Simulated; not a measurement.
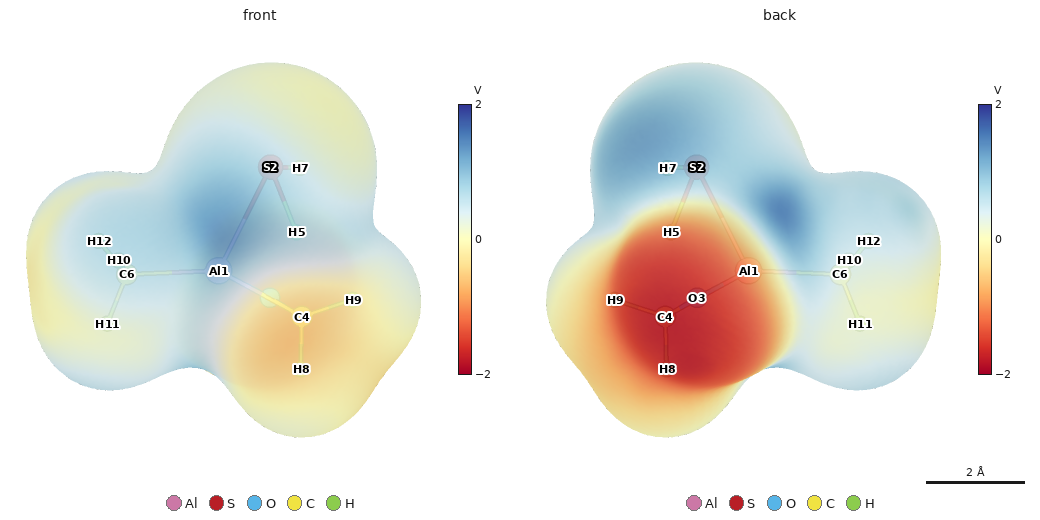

C2H7AlOS. The electrostatic potential painted on the density surface at 0.001 e/bohr³, seen from the front and from behind; red is negative and blue positive.

A transition-state structure; geometry: PBE0-D4/def2-TZVP.

The calculation used RKS PBE0-D4/def2-TZVPP.

| atom | x (Å) | y (Å) | z (Å) |
| --- | --- | --- | --- |
| Al | -0.1237 | -0.1101 | -0.2412 |
| S | 1.3760 | 1.8145 | -0.0089 |
| O | 0.9899 | -1.4243 | -0.1627 |
| C | 0.7345 | -1.0490 | 1.2279 |
| H | 1.0297 | 0.8707 | 1.0526 |
| C | -1.7929 | 0.3246 | -1.1159 |
| H | 2.3745 | 1.0045 | -0.4064 |
| H | 0.1380 | -1.7966 | 1.7609 |
| H | 1.6614 | -0.8736 | 1.7834 |
| H | -2.2665 | 1.1971 | -0.6586 |
| H | -2.4945 | -0.5115 | -1.0588 |
| H | -1.6263 | 0.5535 | -2.1722 |

### Which sites attract a positive test charge, and which a negative one?

A positive charge is drawn to the negative regions and a negative charge to the positive ones. The most negative region (about −1.8 V) lies over O3, the most positive (about +1.4 V) over Al1 and H7. O3 is a likely acceptor of a hydrogen bond.

Run time: the PBE0-D4/def2-TZVPP run behind this (12 atoms in its input) took 2.1 s of wall time on 8 threads of Arm Neoverse V2. The command was `dft run in.yaml --threads 8 --pin off --events-out ev --progress --plain --max-ram 19148MiB`. The host was shared, so the time is rough. The program was a development build.
